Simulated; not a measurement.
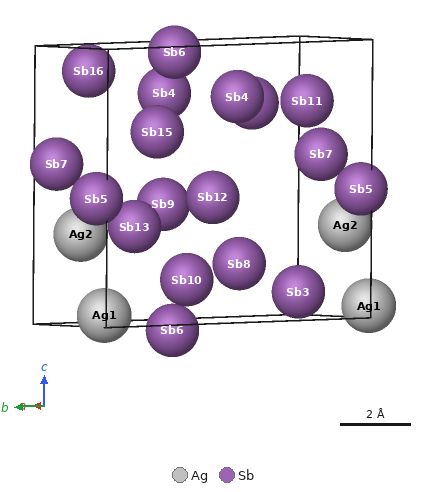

Figure 1. The structure (spheres-only view of the cell of the calculation, seen at an oblique angle; atoms are numbered from 1 in the order of the input). An atom can appear more than once, as a periodic image.

## AgSb$_{7}$: density-of-states calculation

The run: density-of-states calculation of AgSb$_{7}$ (P1, 16 atoms in the cell). Method and program: DFT PBE, scalar-relativistic, plane waves, PAW, no spin polarisation.

The structure was built on a prototype by a generator; it need not be a known phase. It belongs to a series of runs on one base structure; here: elements placed on the bcc lattice at random, relaxed in part. Figures and captions count atoms from 1; the log counts them from 0 in places.

## The program's output
```
scf.n_extra_bands = 8 over 124 filled bands (N_el = 248.0): the run solves 132 bands
Engine: dft, aarch64-unknown-linux-gnu
Pseudopotentials: kind: paw
Pseudopotential: Ag, paw, valence charge 19, recommended cutoff 420 eV (normal), Ag.paw
Pseudopotential: Sb, paw, valence charge 15, recommended cutoff 420 eV (normal), Sb.paw
Functional definition: PBE
  parameter kappa = 0.804
  parameter beta = 0.06672455060314922
  exchange = pbe_x(kappa = kappa, mu = beta*pi^2/3)
  correlation = pbe_c(beta = beta)
Crystal: 16 atoms, lattice volume = 516.887 Å³
Basis set: ecut = 420 eV, 10109 PW (Γ), exchange–correlation on 120×108×108 points (8 copies of the dense FFT grid, shifted against one another)
Bands: 132, of which v1, the nominal top of the filled ones, is band 124 counted from 1 (123 counted from 0)
Symmetry: 1 space group operations
Space group: P1 (ITA 1), of the structure as read, at distance tolerance 8.0e-5 Å
k-points: 36 of 64 (time reversal used)
Non-local potential: Ag, projectors of the file, l = 0: 3, l = 1: 2, l = 2: 2, l = 3: 1
Non-local potential: Sb, projectors of the file, l = 0: 2, l = 1: 2, l = 2: 2, l = 3: 2
PAW form: soft (Blöchl's): semilocal exchange-correlation on the pseudo side does not see the compensation charge
PAW one-centre angular grid: Ag, 590 points (default); XC on 64 Gauss nodes
PAW one-centre angular grid: Sb, 590 points (default); XC on 64 Gauss nodes
Initial density: superposition of atomic densities (neutral atoms: chi_scale 0, normalization atom), corrected by the library's trained network
Initial wavefunctions: pseudopotential atomic-orbital guess
Functional: x = pbe(κ = 0.804, μ = 0.2195149727645171), c = pbe(β = 0.06672455060314922)
SCF iter   1: F=—  HF=-105961.417907 eV  |F-HF|=—  |Δ(HF+E_count)|=         —  Δρ=1.95e-3  dr2=6.47e-2  ethr=1.77e-3  ⟨swp⟩=6.0  Hψ=18587  notcnv=0
preconditioner: auto → LDOS  [metal: Δε(μ)=0.006 eV  Ē_g=5.941 eV  σ=0.100 eV  W_gap=0.04  n_scr=118 (ndim 8)  ℏωp=15.7 eV  f_vac=0.043  D(μ)=6.38/eV (n_scr^D=26)  β→1.0]
SCF iter   2: F=—  HF=-105961.416447 eV  |F-HF|=—  |Δ(HF+E_count)|=   1.46e-3  Δρ=1.08e-3  dr2=1.22e-2  ethr=2.61e-5  ⟨swp⟩=2.9  Hψ=11198  notcnv=0
SCF iter   3: F=—  HF=-105961.414448 eV  |F-HF|=—  |Δ(HF+E_count)|=   2.00e-3  Δρ=5.73e-4  dr2=2.88e-3  ethr=4.90e-6  ⟨swp⟩=2.0  Hψ=9005  notcnv=0
SCF iter   4: F=—  HF=-105961.413771 eV  |F-HF|=—  |Δ(HF+E_count)|=   6.77e-4  Δρ=1.26e-4  dr2=1.51e-4  ethr=1.16e-6  ⟨swp⟩=2.0  Hψ=8984  notcnv=0
SCF iter   5: F=—  HF=-105961.413764 eV  |F-HF|=—  |Δ(HF+E_count)|=   7.05e-6  Δρ=6.31e-5  dr2=2.03e-5  ethr=6.10e-8  ⟨swp⟩=2.0  Hψ=9131  notcnv=0
SCF iter   6: F=—  HF=-105961.414020 eV  |F-HF|=—  |Δ(HF+E_count)|=   2.55e-4  Δρ=9.86e-6  dr2=5.77e-7  ethr=8.17e-9  ⟨swp⟩=2.0  Hψ=9126  notcnv=0
SCF iter   7: F=—  HF=-105961.414020 eV  |F-HF|=—  |Δ(HF+E_count)|=   4.17e-7  Δρ=4.95e-6  dr2=1.38e-7  ethr=4.03e-11  ⟨swp⟩=10.0  Hψ=23289  notcnv=0
SCF iter   8: F=-105961.414020 eV  HF=-105961.414020 eV  |F-HF|=1.85e-9  |Δ(HF+E_count)|=   1.15e-8  Δρ=1.37e-6  dr2=1.02e-8  ethr=4.03e-11  ⟨swp⟩=4.8  Hψ=15625  notcnv=0
SCF 1 converged in 8 iterations: F = -105961.414020 eV  dr2 = 1.02e-8
  greatest PAW one-centre occupation: 1.000 electrons in one spin orbital (limit 2), on the Ag atom at site 0 (counted from 0), in its partial waves of l = 0
```

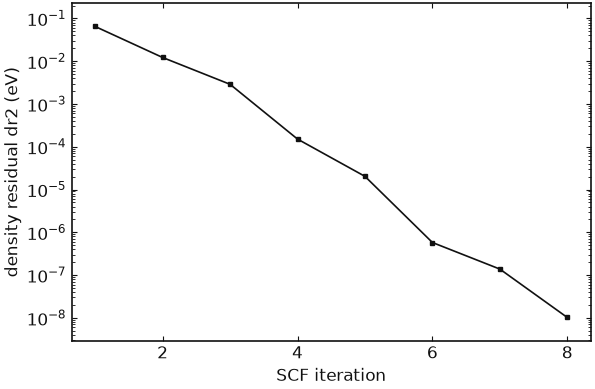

Figure 2. Convergence of the self-consistent field: density residual dr2 against the SCF iteration. The residual falls at every step.

```
SCF converged after 8 iterations
Free energy (F): -105961.414020 eV
Harris-Foulkes:  -105961.414020 eV  (|F-HF|=1.85e-9)
Internal energy: -105961.380636 eV  (E = F + TS)
E sigma→0 (E₀):  -105961.397328 eV
Entropy (-TS):   -0.033384 eV (-2.086 meV/atom)
Fermi energy:    8.824062 eV
--- Per-component energies (eV) ---
  E_band       = -3390.624316
  E_kinetic    = 3942.224702
  E_local      = -31383.200474  (includes V_loc(G=0)·N_el)
  E_nonlocal   = 5228.443570
  E_hartree    = 14185.427500
  E_xc         = -2301.382883
  E_vxc        = -1807.953076  (∫ρ·V_xc dr)
  E_paw        = -71856.504317  (= ΣΔE_a)
  E_vpaw       = -7740.998676  (= ΣTr[D̂ρ^β])
  E_aug_tail   = 0.000605  (compensation charges beyond the density's cutoff)
  E_ewald      = -23776.389340
  E_smearing   = -0.033384  (= −TS)
  E_closure    = 0.000000  (closes the sum)
  Σ components = -105961.414020   (vs F -105961.414020, Δ=0.00e0)
--- Forces (eV/Å), atoms counted from 1 ---
  atom   1  Ag     0.01699125     0.01665094     0.01889469
  atom   2  Ag     0.02165489     0.02225195    -0.01922476
  atom   3  Sb    -0.00188929    -0.02310425     0.00738950
  atom   4  Sb     0.02751127    -0.01480914    -0.00577109
  atom   5  Sb    -0.07261829    -0.00773755     0.01995382
  atom   6  Sb    -0.00896491    -0.03024832     0.00616255
  atom   7  Sb     0.08064612    -0.06410434     0.01573289
  atom   8  Sb     0.00143542     0.00959162    -0.01275077
  atom   9  Sb     0.02186449     0.01778464    -0.04153561
  atom  10  Sb    -0.00806272    -0.04266310     0.04340274
  atom  11  Sb     0.01816220     0.01377163    -0.01109683
  atom  12  Sb    -0.04355266     0.02769237    -0.02388484
  atom  13  Sb     0.04993888     0.04328831     0.00701679
  atom  14  Sb    -0.04556315    -0.01413676     0.06565060
  atom  15  Sb     0.00973293     0.00418467    -0.00641205
  atom  16  Sb    -0.06728634     0.04158697    -0.06351918
  max |Σ_I F_I| component: 8.46e-6 eV/Å
--- Stress (GPa, compression-positive) ---
        0.017254      -0.017876       0.000286
       -0.017876      -0.060302       0.023398
        0.000286       0.023398      -0.099031
  P = ⅓ Tr σ = -0.0474 GPa (-0.474 kbar)
--- Band table (eV; the first three rows and the last of 36) ---
  k-point 0: bands = ["-83.3099", "-83.1125", "-46.8424", "-46.7777", "-46.7629", "-46.6534", "-46.5862", "-46.5513", "-20.5469", "-20.5198", "-20.5066", "-20.4848", "-20.4698", "-20.4694", "-20.4618", "-20.4588", "-20.4533", "-20.4506", "-20.4485", "-20.4382", "-20.4363", "-20.4347", "-20.4286", "-20.4244", "-20.4194", "-20.4162", "-20.4121", "-20.4081", "-20.4047", "-20.3998", "-20.3935", "-20.3915", "-20.3886", "-20.3856", "-20.3815", "-20.3771", "-20.3739", "-20.3721", "-20.3693", "-20.3684", "-20.3642", "-20.3611", "-20.3569", "-20.3557", "-20.3483", "-20.3478", "-20.3399", "-20.3386", "-20.3354", "-20.3308", "-20.3256", "-20.3224", "-20.3206", "-20.3173", "-20.3157", "-20.3128", "-20.3096", "-20.3074", "-20.3042", "-20.2961", "-20.2914", "-20.2873", "-20.2822", "-20.2806", "-20.2752", "-20.2692", "-20.2609", "-20.2548", "-20.2543", "-20.2522", "-20.2322", "-20.2277", "-20.2172", "-20.2065", "-20.1904", "-20.1742", "-20.1569", "-20.1477", "-3.2623", "-1.9830", "-1.7699", "-1.7001", "-1.1758", "-0.9154", "-0.6067", "-0.3106", "-0.1883", "0.0872", "0.3900", "0.6369", "1.1384", "1.9871", "3.8009", "3.8393", "3.8785", "4.0360", "4.0927", "4.2485", "4.2555", "4.3304", "4.3900", "4.5190", "4.6582", "4.7837", "4.8903", "4.9520", "5.1230", "5.2157", "5.4176", "5.6141", "5.8969", "6.2713", "6.4009", "6.7098", "6.8535", "6.9861", "7.2252", "7.3498", "7.5793", "7.6052", "8.0331", "8.1309", "8.7947", "8.9779", "9.3032", "9.3336", "9.6330", "9.7422", "9.9951", "10.1685", "10.2711", "10.6426"]
  k-point 1: bands = ["-83.3099", "-83.1125", "-46.8424", "-46.7777", "-46.7629", "-46.6534", "-46.5862", "-46.5513", "-20.5468", "-20.5198", "-20.5066", "-20.4847", "-20.4702", "-20.4695", "-20.4615", "-20.4594", "-20.4536", "-20.4512", "-20.4485", "-20.4390", "-20.4354", "-20.4333", "-20.4293", "-20.4240", "-20.4201", "-20.4130", "-20.4111", "-20.4088", "-20.4039", "-20.4000", "-20.3944", "-20.3924", "-20.3890", "-20.3853", "-20.3818", "-20.3794", "-20.3740", "-20.3718", "-20.3709", "-20.3686", "-20.3645", "-20.3605", "-20.3560", "-20.3531", "-20.3480", "-20.3477", "-20.3404", "-20.3381", "-20.3344", "-20.3307", "-20.3260", "-20.3234", "-20.3197", "-20.3181", "-20.3158", "-20.3116", "-20.3094", "-20.3076", "-20.3047", "-20.2975", "-20.2913", "-20.2869", "-20.2828", "-20.2804", "-20.2743", "-20.2684", "-20.2614", "-20.2581", "-20.2538", "-20.2513", "-20.2322", "-20.2275", "-20.2171", "-20.2065", "-20.1903", "-20.1737", "-20.1569", "-20.1478", "-3.1405", "-2.2468", "-1.8212", "-1.5781", "-1.1546", "-1.0332", "-0.6275", "-0.4799", "-0.1136", "0.2486", "0.4661", "0.8564", "1.1353", "1.8831", "3.7797", "3.8325", "3.9146", "3.9953", "4.1180", "4.2328", "4.3006", "4.3498", "4.4489", "4.5178", "4.6726", "4.8039", "4.8828", "5.0366", "5.1432", "5.3119", "5.5309", "5.7042", "5.8558", "6.0683", "6.2707", "6.6772", "6.8483", "7.0070", "7.1815", "7.2311", "7.6205", "7.6460", "7.8844", "7.9730", "8.2454", "8.8189", "9.1515", "9.5250", "9.6372", "9.8156", "10.0048", "10.0954", "10.3320", "10.5088"]
  k-point 2: bands = ["-83.3099", "-83.1125", "-46.8424", "-46.7777", "-46.7629", "-46.6534", "-46.5862", "-46.5513", "-20.5468", "-20.5198", "-20.5066", "-20.4844", "-20.4705", "-20.4698", "-20.4615", "-20.4601", "-20.4541", "-20.4511", "-20.4481", "-20.4401", "-20.4356", "-20.4323", "-20.4282", "-20.4239", "-20.4201", "-20.4127", "-20.4096", "-20.4078", "-20.4027", "-20.3993", "-20.3966", "-20.3949", "-20.3891", "-20.3838", "-20.3826", "-20.3796", "-20.3756", "-20.3727", "-20.3717", "-20.3688", "-20.3643", "-20.3575", "-20.3559", "-20.3531", "-20.3487", "-20.3461", "-20.3414", "-20.3372", "-20.3340", "-20.3283", "-20.3262", "-20.3242", "-20.3200", "-20.3194", "-20.3149", "-20.3122", "-20.3102", "-20.3073", "-20.3033", "-20.2999", "-20.2914", "-20.2865", "-20.2831", "-20.2804", "-20.2733", "-20.2660", "-20.2640", "-20.2600", "-20.2538", "-20.2508", "-20.2321", "-20.2274", "-20.2171", "-20.2064", "-20.1903", "-20.1733", "-20.1569", "-20.1480", "-2.8592", "-2.6867", "-1.7380", "-1.3717", "-1.2699", "-1.1562", "-0.8156", "-0.5433", "0.0781", "0.3562", "0.4650", "1.0053", "1.3834", "1.6235", "3.7667", "3.8378", "3.8984", "4.0259", "4.1145", "4.2300", "4.2792", "4.4106", "4.5165", "4.5543", "4.7734", "4.8390", "4.8820", "4.9758", "5.0117", "5.2654", "5.6608", "5.7803", "5.9259", "6.1852", "6.2851", "6.6512", "6.7732", "7.0449", "7.0632", "7.2346", "7.3358", "7.5847", "7.6980", "7.8004", "8.0150", "8.7537", "9.2465", "9.4237", "9.5140", "9.8553", "9.9245", "10.0874", "10.2357", "10.3303"]
  k-point 35: bands = ["-83.3099", "-83.1125", "-46.8424", "-46.7777", "-46.7629", "-46.6534", "-46.5862", "-46.5513", "-20.5464", "-20.5199", "-20.5033", "-20.4877", "-20.4699", "-20.4692", "-20.4620", "-20.4584", "-20.4573", "-20.4524", "-20.4467", "-20.4401", "-20.4375", "-20.4318", "-20.4267", "-20.4218", "-20.4202", "-20.4154", "-20.4122", "-20.4107", "-20.4036", "-20.3978", "-20.3960", "-20.3920", "-20.3917", "-20.3860", "-20.3819", "-20.3786", "-20.3768", "-20.3694", "-20.3689", "-20.3668", "-20.3656", "-20.3567", "-20.3554", "-20.3533", "-20.3491", "-20.3441", "-20.3401", "-20.3388", "-20.3348", "-20.3295", "-20.3245", "-20.3237", "-20.3204", "-20.3184", "-20.3169", "-20.3159", "-20.3095", "-20.3082", "-20.3014", "-20.3003", "-20.2909", "-20.2894", "-20.2810", "-20.2794", "-20.2712", "-20.2654", "-20.2645", "-20.2602", "-20.2530", "-20.2496", "-20.2324", "-20.2314", "-20.2173", "-20.2064", "-20.1897", "-20.1731", "-20.1569", "-20.1480", "-2.4792", "-2.2645", "-2.0906", "-1.8794", "-1.6495", "-1.4024", "-1.3023", "-0.4630", "0.5546", "0.8215", "0.9897", "1.2202", "1.2616", "1.7403", "3.8045", "3.9167", "3.9563", "4.0048", "4.0134", "4.1596", "4.3322", "4.4624", "4.5488", "4.5666", "4.7785", "4.8680", "4.9326", "5.0599", "5.2813", "5.4613", "5.5239", "5.7349", "5.9564", "6.0212", "6.0402", "6.2231", "6.2621", "6.6417", "6.7226", "6.9359", "7.2037", "7.4562", "7.7988", "7.9414", "8.4131", "8.6241", "8.9581", "9.3008", "9.7018", "9.7753", "9.9852", "10.1783", "10.3256", "10.4040"]
--- Löwdin populations: 16 sites ---
  site symbol       q [e]
     0     Ag     18.6049
     1     Ag     18.6629
     2     Sb     15.0317
     3     Sb     14.9645
     4     Sb     15.0776
     5     Sb     14.9378
     6     Sb     15.0884
     7     Sb     15.0171
     8     Sb     14.9586
     9     Sb     15.0737
    10     Sb     15.0004
    11     Sb     14.9676
    12     Sb     14.9855
    13     Sb     14.9304
    14     Sb     14.9598
    15     Sb     15.0122
  spilling = 0.002931 (of n_electrons = 248.000000)
```

## File populations.tsv
```
# site	symbol	l	j	q
# orbitals = lowdin
# n_electrons = 248.000000
# spilling = 0.002931
0	Ag	0_4S	-	1.992177
0	Ag	0_5S	-	0.779708
0	Ag	1_4P	-	5.996216
0	Ag	2_4D	-	9.836840
1	Ag	0_4S	-	1.993163
1	Ag	0_5S	-	0.827532
1	Ag	1_4P	-	5.996616
1	Ag	2_4D	-	9.845618
2	Sb	0_5S	-	1.810980
2	Sb	1_5P	-	3.222940
2	Sb	2_4D	-	9.997750
3	Sb	0_5S	-	1.840326
3	Sb	1_5P	-	3.126136
3	Sb	2_4D	-	9.998029
4	Sb	0_5S	-	1.858286
4	Sb	1_5P	-	3.221038
4	Sb	2_4D	-	9.998240
5	Sb	0_5S	-	1.811339
5	Sb	1_5P	-	3.128920
5	Sb	2_4D	-	9.997573
6	Sb	0_5S	-	1.843615
6	Sb	1_5P	-	3.246736
6	Sb	2_4D	-	9.998037
7	Sb	0_5S	-	1.817737
7	Sb	1_5P	-	3.201671
7	Sb	2_4D	-	9.997734
8	Sb	0_5S	-	1.820329
8	Sb	1_5P	-	3.140650
8	Sb	2_4D	-	9.997659
9	Sb	0_5S	-	1.827718
9	Sb	1_5P	-	3.247838
9	Sb	2_4D	-	9.998138
10	Sb	0_5S	-	1.769354
10	Sb	1_5P	-	3.233340
10	Sb	2_4D	-	9.997669
11	Sb	0_5S	-	1.838456
11	Sb	1_5P	-	3.131436
11	Sb	2_4D	-	9.997755
12	Sb	0_5S	-	1.793067
12	Sb	1_5P	-	3.194977
12	Sb	2_4D	-	9.997410
13	Sb	0_5S	-	1.819620
13	Sb	1_5P	-	3.113047
13	Sb	2_4D	-	9.997772
14	Sb	0_5S	-	1.838307
14	Sb	1_5P	-	3.123537
14	Sb	2_4D	-	9.997919
15	Sb	0_5S	-	1.819167
15	Sb	1_5P	-	3.195190
15	Sb	2_4D	-	9.997804
```

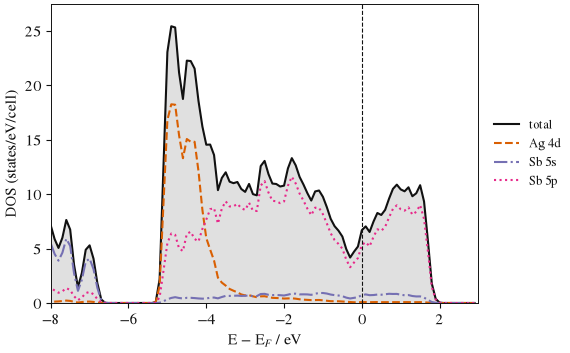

Figure 3. Density of states (projected on Löwdin-orthogonalised atomic shells), with energies from the Fermi level. There are states at the Fermi level: a metal at this level of theory.

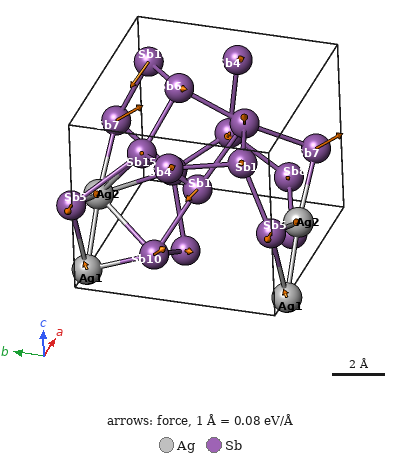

Figure 4. Forces on the atoms as orange arrows (ball-and-stick view of the cell of the calculation, seen at an oblique angle; atoms are numbered from 1 in the order of the input). The largest act on Sb7, Sb16 (0.10 eV/Å); Sb5, Sb14 (0.08 eV/Å); Sb13 (0.07 eV/Å); Sb10, Sb12 (0.06 eV/Å), among others. The geometry is not a stationary point of this energy.

This output came from the following input.

## The input
```yaml
crystal:
  lattice:
    - [8.067148, -0.266944, -0.368435]
    - [-0.270546, 8.016963, -0.030452]
    - [-0.368524, -0.043671, 8.018247]
  atoms:
    - { symbol: Ag, position: [0.1108856217, 0.9768983516, 0.0415127491] }
    - { symbol: Ag, position: [0.3652680565, 0.9978189448, 0.330159756] }
    - { symbol: Sb, position: [0.5869126947, 0.1118088687, 0.0901930042] }
    - { symbol: Sb, position: [0.0063163408, 0.5082852154, 0.8129692992] }
    - { symbol: Sb, position: [0.0570934451, 0.0244184201, 0.4637140606] }
    - { symbol: Sb, position: [0.4839623535, 0.6154485772, 0.9703504709] }
    - { symbol: Sb, position: [0.6697679011, 0.0069213088, 0.5796631491] }
    - { symbol: Sb, position: [0.9253766264, 0.2428417274, 0.192003475] }
    - { symbol: Sb, position: [0.9240923553, 0.5323815505, 0.4148587125] }
    - { symbol: Sb, position: [0.1560841546, 0.653204546, 0.1585999929] }
    - { symbol: Sb, position: [0.1749332611, 0.1984056728, 0.7851058741] }
    - { symbol: Sb, position: [0.3663345585, 0.4991233622, 0.4457857293] }
    - { symbol: Sb, position: [0.6323107305, 0.7206784687, 0.3456742581] }
    - { symbol: Sb, position: [0.5270566055, 0.3089017204, 0.7767978902] }
    - { symbol: Sb, position: [0.2700901579, 0.7374290549, 0.690961131] }
    - { symbol: Sb, position: [0.7568318542, 0.8639100532, 0.9079104741] }
basis:
  ecutwfc: 420
kpoints:
  mp_grid: { grid: [4, 4, 4] }
hamiltonian:
  xc: pbe
scf:
  occupations: { method: gaussian, width: 0.1 }
  n_extra_bands: 8
output:
  forces: true
  stress: true
  eigenvalues: true
  populations: true
  dos:
    method: { smearing: { sigma: 0.1, scheme: gaussian } }
    projected: true
    de: 0.02
```

Launched with:
```bash
dft run input.yaml --threads 4 --pin off --max-ram 9216MiB --backend cpu --events-out ev --progress --plain --runs-dir out
```

## Summary

| quantity | value |
| --- | --- |
| outcome | converged |
| space group (tolerance 0.01 Å) | P1 (1) |
| electrons treated | 248 |
| free energy | −105961.4140 eV |
| Fermi energy | 8.824 eV |
| gap on the k-point mesh | none (metallic) |
| pressure | −0.05 GPa |
| largest force (length of the vector) | 0.104 eV/Å |
| hardware | 4 threads of Arm Neoverse V1, 24 GiB of memory available, shared host |
| wall time | 2 min (CPU time 8.1 min) |
| peak memory | 2.7 GiB |
